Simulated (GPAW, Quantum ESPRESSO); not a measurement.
## Near-edge structure at the O K edge of Ga2O3 (C2/m)

Do two independent programs agree on the O K edge of Ga2O3 (C2/m)? The same cell and functional are run with XSpectra and with GPAW.

Calculated with Quantum ESPRESSO 7.5; core-hole supercells, plane-wave PAW PBE (first program; GPAW 26.7.0 follows as the second).

### Step 1. Set-up

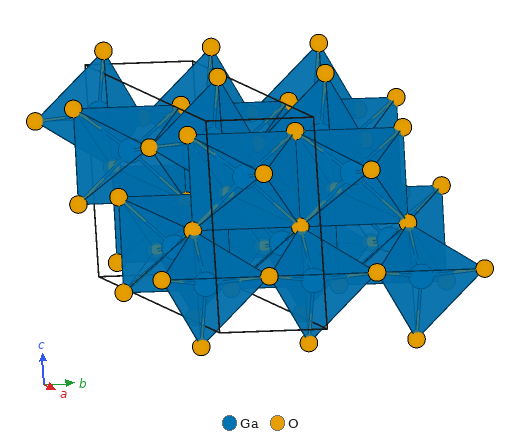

Start, viewed slightly off an axis; gallium blue, oxygen orange. 1×2×1 cells are drawn. This picture shows the conventional cell, with its axes. Some periodic images of atoms are drawn too.

Structure file:

```cif
data_structure
_symmetry_space_group_name_H-M 'P 1'
_symmetry_Int_Tables_number 1
_cell_length_a 6.2930
_cell_length_b 6.2930
_cell_length_c 5.7981
_cell_angle_alpha 103.414
_cell_angle_beta 103.414
_cell_angle_gamma 27.928
_cell_volume 104.42
loop_
_atom_site_label
_atom_site_type_symbol
_atom_site_fract_x
_atom_site_fract_y
_atom_site_fract_z
_atom_site_occupancy
Ga1 Ga 0.34134 0.34134 0.68598 1
Ga2 Ga 0.65866 0.65866 0.31402 1
Ga3 Ga 0.90950 0.90950 0.20540 1
Ga4 Ga 0.09050 0.09050 0.79460 1
O5 O 0.50410 0.50410 0.74340 1
O6 O 0.49590 0.49590 0.25660 1
O7 O 0.82670 0.82670 0.43680 1
O8 O 0.17330 0.17330 0.56320 1
O9 O 0.83550 0.83550 0.89020 1
O10 O 0.16450 0.16450 0.10980 1
```

### Step 2. Ground state of the crystal (Quantum ESPRESSO)

The ground state comes first: it tells whether the system has a gap, which decides how the excited electron is treated.

The PAW data sets are made with ld1.x, with reconstruction data.

Contents of scf.in:

```
&control
   calculation='scf', prefix='x', pseudo_dir='../pp', outdir='tmp', tprnfor=.true.
/
&system
   ibrav=0, nat=10, ntyp=3, nbnd=54
   ecutwfc=50, ecutrho=360
   occupations='smearing', smearing='mv', degauss=0.015
/
&electrons
   conv_thr=1.0e-07, electron_maxstep=120
   mixing_beta=0.5
/
ATOMIC_SPECIES
Ga 1.0 Ga.pbe-dnl-kjpaw.UPF
O3 1.0 O.pbe-n-kjpaw.UPF
O 1.0 O.pbe-n-kjpaw.UPF
CELL_PARAMETERS angstrom
  6.10700000 -1.51855000 0.00000000
  6.10700000 1.51855000 0.00000000
  -1.38598890 0.00000000 5.63000874
ATOMIC_POSITIONS crystal
Ga   0.34134000 0.34134000 0.68598000
Ga   0.65866000 0.65866000 0.31402000
Ga   0.90950000 0.90950000 0.20540000
Ga   0.09050000 0.09050000 0.79460000
O3   0.50410000 0.50410000 0.74340000
O    0.49590000 0.49590000 0.25660000
O    0.82670000 0.82670000 0.43680000
O    0.17330000 0.17330000 0.56320000
O    0.83550000 0.83550000 0.89020000
O    0.16450000 0.16450000 0.10980000
K_POINTS automatic
9 9 5 0 0 0
```

Launch:

```sh
$ OMP_NUM_THREADS=1 mpirun --oversubscribe --bind-to none -np 4 pw.x -nk 4 -in scf.in > scf.out
```

The log of the run:

```text
     [... banner and references ...]
using ibrav=0 with symmetry is DISCOURAGED, use correct ibrav instead

     G-vector sticks info
     --------------------

     Using Slab Decomposition

     bravais-lattice index     =            0
     lattice parameter (alat)  =      11.8920  a.u.
     unit-cell volume          =     704.6812 (a.u.)^3
     number of atoms/cell      =           10
     number of atomic types    =            3
     number of electrons       =        88.00
     number of Kohn-Sham states=           54
     kinetic-energy cutoff     =      50.0000  Ry
     charge density cutoff     =     360.0000  Ry
     scf convergence threshold =      1.0E-07
     mixing beta               =       0.5000
     number of iterations used =            8  plain     mixing
     Exchange-correlation= SLA  PW   PBX  PBC
                           (   1   4   3   4   0   0   0)

     celldm(1)=  11.891986  celldm(2)=   0.000000  celldm(3)=   0.000000
     celldm(4)=   0.000000  celldm(5)=   0.000000  celldm(6)=   0.000000

     crystal axes: (cart. coord. in units of alat)
               a(1) = (   0.970448  -0.241309   0.000000 )
               a(2) = (   0.970448   0.241309   0.000000 )
               a(3) = (  -0.220244   0.000000   0.894651 )

     reciprocal axes: (cart. coord. in units 2 pi/alat)
               b(1) = (  0.515226 -2.072032  0.126838 )
               b(2) = (  0.515226  2.072032  0.126838 )
               b(3) = ( -0.000000  0.000000  1.117755 )

     PseudoPot. #1 for Ga:     Pseudo is Projector augmented-wave + core cor, Zval = 13.0

     ../pp/O.pbe-n-kjpaw.UPF
     Pseudo is Projector augmented-wave + core cor, Zval =  6.0
     Shape of augmentation charge: PSQ
     Using radial grid of 1095 points,  4 beta functions with:
                l(1) =   0
                l(2) =   0
                l(3) =   1
                l(4) =   1
     Q(r) pseudized with 0 coefficients

     ../pp/O.pbe-n-kjpaw.UPF
     Pseudo is Projector augmented-wave + core cor, Zval =  6.0
     Shape of augmentation charge: PSQ
     Using radial grid of 1095 points,  4 beta functions with:
                l(1) =   0
                l(2) =   0
                l(3) =   1
                l(4) =   1
     Q(r) pseudized with 0 coefficients

     atomic species   valence    mass     pseudopotential
     Ga               13.00     1.00000     Ga( 1.00)
     O3                6.00     1.00000     O ( 1.00)
     O                 6.00     1.00000     O ( 1.00)

      2 Sym. Ops. (no inversion) found

   Cartesian axes

     site n.     atom                  positions (alat units)
         1        Ga     tau(   1) = (   0.5114226  -0.0000000   0.6137126  )
         2        Ga     tau(   2) = (   1.2092299   0.0000000   0.2809382  )
         3        Ga     tau(   3) = (   1.7200074   0.0000000   0.1837613  )
         4        Ga     tau(   4) = (   0.0006452   0.0000000   0.7108895  )
         5        O3     tau(   5) = (   0.8146765  -0.0000000   0.6650834  )
         6        O      tau(   6) = (   0.9059760   0.0000000   0.2295674  )
         7        O      tau(   7) = (   1.5083366   0.0000000   0.3907835  )
         8        O      tau(   8) = (   0.2123159   0.0000000   0.5038673  )
         9        O      tau(   9) = (   1.4255579  -0.0000000   0.7964182  )
        10        O      tau(  10) = (   0.2950947   0.0000000   0.0982327  )

     number of k points=   115  Marzari-Vanderbilt smearing, width (Ry)=  0.0150

     Number of k-points >= 100: set verbosity='high' to print them.

     Dense  grid:    81303 G-vectors     FFT dimensions: (  72,  72,  72)

     Smooth grid:    33635 G-vectors     FFT dimensions: (  54,  54,  50)

     Initial potential from superposition of free atoms

     starting charge      87.9882, renormalised to      88.0000
     Starting wfcs are   60 randomized atomic wfcs
     Checking if some PAW data can be deallocated...

     per-process dynamical memory:   181.1 Mb

     Self-consistent Calculation

     iteration #  1     ecut=    50.00 Ry     beta= 0.50
     Davidson diagonalization with overlap
     ethr =  1.00E-02,  avg # of iterations =  3.2

     total energy              =   -1361.06424436 Ry
     estimated scf accuracy    <       2.56033520 Ry

     iteration #  2     ecut=    50.00 Ry     beta= 0.50
     Davidson diagonalization with overlap
     ethr =  2.91E-03,  avg # of iterations =  4.1

     total energy              =   -1362.04770382 Ry
     estimated scf accuracy    <       0.43577102 Ry

     iteration #  3     ecut=    50.00 Ry     beta= 0.50
     Davidson diagonalization with overlap
     ethr =  4.95E-04,  avg # of iterations =  4.2

     total energy              =   -1362.12389057 Ry
     estimated scf accuracy    <       0.05124724 Ry

     iteration #  4     ecut=    50.00 Ry     beta= 0.50
     Davidson diagonalization with overlap
     c_bands:  1 eigenvalues not converged
     ethr =  5.82E-05,  avg # of iterations = 10.2

     total energy              =   -1362.15701622 Ry
     estimated scf accuracy    <       0.01314159 Ry

     iteration #  5     ecut=    50.00 Ry     beta= 0.50
     Davidson diagonalization with overlap
     c_bands:  2 eigenvalues not converged
     ethr =  1.49E-05,  avg # of iterations =  5.6

     total energy              =   -1362.15610963 Ry
     estimated scf accuracy    <       0.00449995 Ry

[...]
c_bands:  1 eigenvalues not converged
     c_bands:  1 eigenvalues not converged
     c_bands:  1 eigenvalues not converged
[...]
total energy              =   -1362.15718063 Ry
[...]
total energy              =   -1362.15733289 Ry
[...]
total energy              =   -1362.15736926 Ry
[...]
iteration #  9     ecut=    50.00 Ry     beta= 0.50
     Davidson diagonalization with overlap
     ethr =  1.16E-08,  avg # of iterations =  4.5

     total energy              =   -1362.15737202 Ry
     estimated scf accuracy    <       0.00000247 Ry

     iteration # 10     ecut=    50.00 Ry     beta= 0.50
     Davidson diagonalization with overlap
     ethr =  2.81E-09,  avg # of iterations =  3.9

     total energy              =   -1362.15737162 Ry
     estimated scf accuracy    <       0.00000160 Ry

     iteration # 11     ecut=    50.00 Ry     beta= 0.50
     Davidson diagonalization with overlap
     ethr =  1.82E-09,  avg # of iterations =  3.8

     End of self-consistent calculation

     Number of k-points >= 100: set verbosity='high' to print the bands.

     the Fermi energy is     9.6208 ev

!    total energy              =   -1362.15737204 Ry
     total all-electron energy =    -16455.897300 Ry
     estimated scf accuracy    <          9.4E-09 Ry
     smearing contrib. (-TS)   =       0.00000000 Ry
     internal energy E=F+TS    =   -1362.15737204 Ry

     The total energy is F=E-TS. E is the sum of the following terms:
     one-electron contribution =    -407.80614576 Ry
     hartree contribution      =     291.64737170 Ry
     xc contribution           =    -219.96384565 Ry
     ewald contribution        =    -545.71079333 Ry
     one-center paw contrib.   =    -480.32395901 Ry

     convergence has been achieved in  11 iterations

     Forces acting on atoms (cartesian axes, Ry/au):

     atom    1 type  1   force =     0.00102996    0.00000000   -0.00264882
     atom    2 type  1   force =    -0.00102642   -0.00000000    0.00265728
     atom    3 type  1   force =    -0.00438612   -0.00000000   -0.00236740
     atom    4 type  1   force =     0.00438116   -0.00000000    0.00235985
     atom    5 type  2   force =    -0.00693334   -0.00000000   -0.00229131
     atom    6 type  3   force =     0.00693034    0.00000000    0.00229118
     atom    7 type  3   force =     0.00066781   -0.00000000    0.00224276
     atom    8 type  3   force =    -0.00066960   -0.00000000   -0.00224325
     atom    9 type  3   force =    -0.00837528    0.00000000    0.00312873
     atom   10 type  3   force =     0.00838149    0.00000000   -0.00312901

     Total force =     0.018529     Total SCF correction =     0.000190

     XML data file, charge density, pseudopotentials, collected wavefunctions

=------------------------------------------------------------------------------=
   JOB DONE.
=------------------------------------------------------------------------------=
```

It took 4.7 min on 4 MPI ranks of Arm Neoverse V1, shared host; peak memory 0.28 GiB; 19 min of CPU time.

Absorbing atoms carry a label of their own (element plus a letter or digit), as the spectrum program needs them as separate species.

The mesh shows a gap of 2.43 eV, so the hole is first treated in a charged cell, without the excited electron.

### Step 3. Spectrum without a core hole, O atom 5 (Quantum ESPRESSO)

This cheap baseline ignores the attraction of the hole: it shows the absorber's empty states as they are in the ground state.

The absorber has 2 Ga at 1.83 Å and 1 Ga at 1.94 Å (distorted trigonal planar, site symmetry m).

Contents of xspectra.in:

```
&input_xspectra
   calculation='xanes_dipole', edge='K'
   prefix='x', outdir='tmp', xiabs=2, xe0=9.4881
   xonly_plot=.false., x_save_file='xanes.sav'
   xniter=3000, xcheck_conv=20, xerror=0.005
   xcoordcrys=.false., xepsilon(1)=1, xepsilon(2)=0, xepsilon(3)=0
/
&plot
   xnepoint=413, xemin=-10, xemax=45, terminator=.true., cut_occ_states=.true.
   xgamma=0.4
/
&pseudos
   filecore='../O.wfc'
/
&cut_occ
   cut_desmooth=0.1, cut_stepl=0.05, cut_stepu=0.05, cut_ierror=1e-5
/
8 8 4 0 0 0
```

Launch:

```sh
$ OMP_NUM_THREADS=1 mpirun --oversubscribe --bind-to none -np 4 xspectra.x -nk 4 -in xspectra.in > xspectra.out
```

The log of the run:

```text
     [... banner and references ...]
Reading input_file

     calculation: xanes_dipole

     xepsilon  [cartesian coordinates]:   1.000000   0.000000   0.000000

     xonly_plot: FALSE
        => complete calculation: Lanczos + spectrum plot

     filecore (core-wavefunction file): ../O.wfc

     main plot parameters:
        cut_occ_states: TRUE
        gamma_mode:  constant
        -> using xgamma [eV]:  0.40
        xemin [eV]: -10.00
        xemax [eV]:  45.00
        xnepoint:  413
        xe0 [eV]:   9.488100 (energy zero read in input file)

[...]
Results of STEP 1 successfully written in x_save_file
     x_save_file name:
     ->  xanes.sav
     x_save_file version:  2

     ... End STEP 1 ...

     ... Begin STEP 2 ...

     The spectrum is calculated using the following parameters:
        xe0 [eV]:    9.4881
        the occupied states are elimintate from the spectrum
        xemin [eV]: -10.00
        xemax [eV]:  45.00
        xnepoint:  413
        constant broadening parameter [eV]:    0.400
        Core level energy [eV]:  -543.1
         (from electron binding energy of neutral atoms in X-ray data booklet)

     Cross-section successfully written in xanes.dat

     ... End STEP 2 ...

                                END JOB XSpectra
```

Wall time 7.9 min (4 MPI ranks); peak memory 0.14 GiB.

The O K spectrum, O atom 5, no core hole (energy from the lowest empty level; intensity scaled to a mean of 1 over the first 20 eV; the points at xe0, where the cut of filled states can leave a spike, are interpolated; polarised curves are means over the symmetry-equivalent atoms):

```tsv
E (eV)	isotropic	ε ∥ x	ε ∥ y	ε ∥ z
-2.0	0.03	0.04	0.03	0.02
-0.5	0.05	0.06	0.05	0.03
1.0	0.13	0.16	0.14	0.08
2.5	0.39	0.53	0.41	0.22
4.0	1.01	1.42	1.23	0.38
5.5	1.44	1.93	1.80	0.59
7.0	1.67	1.66	2.12	1.23
8.5	1.46	1.23	2.10	1.05
10.0	1.92	2.39	1.82	1.57
11.5	1.53	1.73	1.29	1.56
13.0	0.98	1.01	0.81	1.11
14.5	0.66	0.61	0.62	0.75
16.0	0.75	0.81	0.68	0.75
17.5	0.61	0.55	0.47	0.80
19.0	0.53	0.55	0.49	0.54
20.5	0.44	0.40	0.52	0.41
22.0	0.46	0.43	0.50	0.44
23.5	0.45	0.40	0.53	0.42
25.0	0.42	0.33	0.48	0.46
26.5	0.53	0.43	0.63	0.53
28.0	0.65	0.57	0.81	0.58
29.5	1.07	0.92	1.45	0.84
31.0	1.43	1.59	1.38	1.31
```

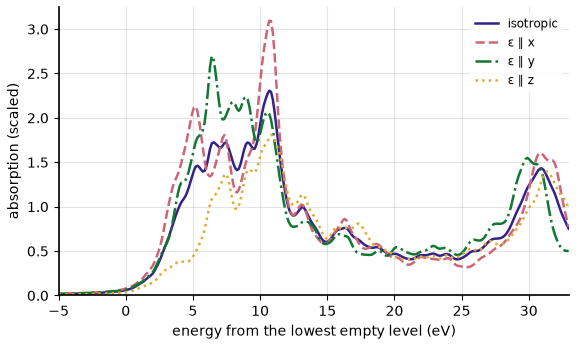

The O K edge, O atom 5, no core hole: main maxima at 6.5, 9.1 and 10.7 eV.

Main maxima below 24 eV (height): 5.3 eV (1.46), 6.5 eV (1.72), 7.5 eV (1.72), 9.1 eV (1.72), 10.7 eV (2.31) and 13.2 eV (0.99). A K edge sees empty p states on the absorber.

### Step 4. Another broadening

The final state's lifetime shortens with energy, so measured features broaden above the edge; the saved Lanczos coefficients are redrawn with a width that grows.

Contents of xspectra_plot.in:

```
&input_xspectra
   calculation='xanes_dipole', edge='K'
   prefix='x', outdir='tmp', xiabs=2, xe0=9.4881
   xonly_plot=.true., x_save_file='xanes.sav'
   xniter=3000, xcheck_conv=20, xerror=0.005
   xcoordcrys=.false., xepsilon(1)=1, xepsilon(2)=0, xepsilon(3)=0
/
&plot
   xnepoint=413, xemin=-10, xemax=45, terminator=.true., cut_occ_states=.true.
   gamma_mode='variable', gamma_energy(1)=4, gamma_energy(2)=25, gamma_value(1)=0.3, gamma_value(2)=2.5
/
&pseudos
   filecore='../O.wfc'
/
&cut_occ
   cut_desmooth=0.1, cut_stepl=0.05, cut_stepu=0.05, cut_ierror=1e-5
/
8 8 4 0 0 0
```

Launch:

```sh
$ OMP_NUM_THREADS=1 xspectra.x -in xspectra_plot.in > xspectra_plot.out
```

The log of the run:

```text
     [... banner and references ...]
Reading input_file
     -------------------------------------------------------------------------

     calculation: xanes_dipole

     xonly_plot: TRUE
        => only the spectrum plot

     main plot parameters:
        cut_occ_states: TRUE
        gamma_mode:  variable
        -> first, constant up to point ( 4.00, 0.30) [eV]
        -> then, linear up to point (25.00, 2.50) [eV]
        -> finally, constant up to xemax
        xemin [eV]: -10.00
        xemax [eV]:  45.00
        xnepoint:  413
[...]
xemin [eV]: -10.00
        xemax [eV]:  45.00
        xnepoint:  413
        energy-dependent broadening parameter:
         -> first, constant up to point ( 4.00, 0.30) [eV]
         -> then, linear up to point (25.00, 2.50) [eV]
         -> finally, constant up to xemax
        Core level energy [eV]:  -543.1
         (from electron binding energy of neutral atoms in X-ray data booklet)

     Cross-section successfully written in xanes.dat

     -------------------------------------------------------------------------
                                END JOB XSpectra
     -------------------------------------------------------------------------
[key lines of the parts left out:]
Fermi level [eV]:   8.2730
```

Run time: 11 s. Hardware: 1 MPI rank; peak memory 0.05 GiB.

With a Lorentzian half width 0.3 eV up to 4 eV, rising linearly to 2.5 eV at 25 eV (counted from xe0, 1.2 eV below the zero used here), the maxima are 6.8 eV (1.63) and 10.4 eV (1.76).

### Step 5. Reference energy of the supercell (Quantum ESPRESSO)

The photon energy needs a difference of total energies, so the cell and mesh of the coming hole run are first run without a hole.

Contents of scf.in:

```
&control
   calculation='scf', prefix='x', pseudo_dir='../pp', outdir='tmp', tprnfor=.true.
/
&system
   ibrav=0, nat=30, ntyp=2, nbnd=136
   ecutwfc=50, ecutrho=360
   occupations='fixed'
/
&electrons
   conv_thr=3.0e-07, electron_maxstep=120
   mixing_beta=0.5
/
ATOMIC_SPECIES
Ga 1.0 Ga.pbe-dnl-kjpaw.UPF
O 1.0 O.pbe-n-kjpaw.UPF
CELL_PARAMETERS angstrom
  1.38598890 -3.03710000 -5.63000874
  -4.72101110 1.51855000 -5.63000874
  6.10700000 4.55565000 0.00000000
ATOMIC_POSITIONS crystal
Ga   0.88402000 0.43000000 0.11268000
Ga   0.55068667 0.76333333 0.44601333
Ga   0.21735333 0.09666667 0.77934667
Ga   0.44931333 0.23666667 0.55398667
Ga   0.11598000 0.57000000 0.88732000
Ga   0.78264667 0.90333333 0.22065333
Ga   0.77256667 0.02203333 0.84103333
Ga   0.43923333 0.35536667 0.17436667
Ga   0.10590000 0.68870000 0.50770000
Ga   0.56076667 0.64463333 0.82563333
Ga   0.22743333 0.97796667 0.15896667
Ga   0.89410000 0.31130000 0.49230000
O    0.00850000 0.24810000 0.25630000
O    0.67516667 0.58143333 0.58963333
O    0.34183333 0.91476667 0.92296667
O    0.32483333 0.41856667 0.41036667
O    0.99150000 0.75190000 0.74370000
O    0.65816667 0.08523333 0.07703333
O    0.53550000 0.02770000 0.68110000
O    0.20216667 0.36103333 0.01443333
O    0.86883333 0.69436667 0.34776667
O    0.79783333 0.63896667 0.98556667
O    0.46450000 0.97230000 0.31890000
O    0.13116667 0.30563333 0.65223333
O    0.24203333 0.86776667 0.53876667
O    0.90870000 0.20110000 0.87210000
O    0.57536667 0.53443333 0.20543333
O    0.09130000 0.79890000 0.12790000
O    0.75796667 0.13223333 0.46123333
O    0.42463333 0.46556667 0.79456667
K_POINTS automatic
3 3 3 0 0 0
```

Launch:

```sh
$ OMP_NUM_THREADS=1 mpirun --oversubscribe --bind-to none -np 4 pw.x -nk 4 -in scf.in > scf.out
```

The log of the run:

```text
     [... banner and references ...]
[banner, memory and clock lines left out]
Found identity + ( -0.3333  0.3333  0.3333) symmetry
     This is a supercell, fractional translations are disabled
     using ibrav=0 with symmetry is DISCOURAGED, use correct ibrav instead

     G-vector sticks info

     bravais-lattice index     =            0
     lattice parameter (alat)  =      12.3690  a.u.
     unit-cell volume          =    2114.0436 (a.u.)^3
     number of atoms/cell      =           30
[...]
Forces acting on atoms (cartesian axes, Ry/au):

     atom    1 type  1   force =     0.00095529   -0.00000019   -0.00270416
     atom    2 type  1   force =     0.00095360   -0.00000132   -0.00269898
     atom    3 type  1   force =     0.00095497    0.00000285   -0.00270108
[...]
atom   29 type  2   force =     0.00828346    0.00000370   -0.00307450
     atom   30 type  2   force =     0.00828307    0.00000374   -0.00307497

     Total force =     0.031889     Total SCF correction =     0.000215

     XML data file, charge density, pseudopotentials, collected wavefunctions
[key lines of the parts left out:]
!    total energy              =   -4086.47205100 Ry
convergence has been achieved in  16 iterations
```

Run time: 8.4 min. Hardware: 4 MPI ranks; peak memory 0.55 GiB; 33 min of CPU time.

Reference energy: -671681.665 eV with the cores included.

[end of part 1 of 6]

[Banner, clock and machine lines of the logs are left out without a mark of their own.]

[Logs are printed without paths, hosts, clocks, repeated set-up lines and the standing remarks that a program may print on its own settings, such as how far it seeks lower states.]

[Hosts, paths, dates, database ids (printed as entryN), source tags and the programs' standing remarks are cut or masked in the printed files.]

[Lists of maxima count a maximum above −3 eV only where it reaches 4 % of the highest in the window and stands out from its surroundings by 2 % of it (1.5 % where it reaches 55 %); shoulders and weaker maxima are passed over, and of the rest the first, up to two pre-edge ones and the few strongest are named.]
